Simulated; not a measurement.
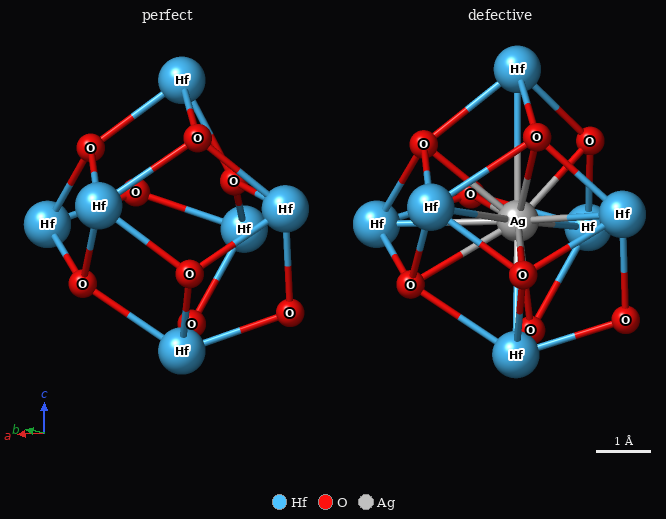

Left: perfect HfO₂. Right: the same region with one point defect, after relaxing the atoms in a supercell of 96 sites. The picture is a ball-and-stick view of the atoms within 3.3 Å of one point, seen from a free direction.

These are results of DFT, PBEsol, PAW, plane waves, not measurements. Set-up: plane-wave cutoff 420 eV; k-point mesh 1 × 1 × 1; mesh shifted by (0.25, 0.25, 0.25); collinear spin. Fermi-Dirac smearing of 0.01 eV. The axes drawn are those of the host's conventional cell.

**What kind of defect was made?**

An extra silver atom is put between the host's atoms (an interstitial).

The charge state of the cell is 0.

**What does the relaxation do around it?**

The Ag atom starts with 4 O at 1.75 to 1.92 Å, 1 Hf at 1.92 Å around its place and ends with 5 O at 2.14 to 2.39 Å, 1 Hf at 2.54 Å. Of the host's atoms, an oxygen atom moves furthest from its site, by 1.08 Å. The Ag atom itself moves 0.88 Å from where it was put. The cell's net moment is 1.00 μB.

The PBEsol relaxation behind this (97 atoms in its input) took 31 s on one NVIDIA GB300 GPU, with 8 threads of Arm Neoverse V2. The machine was shared, so the time is rough. The program was a development build.
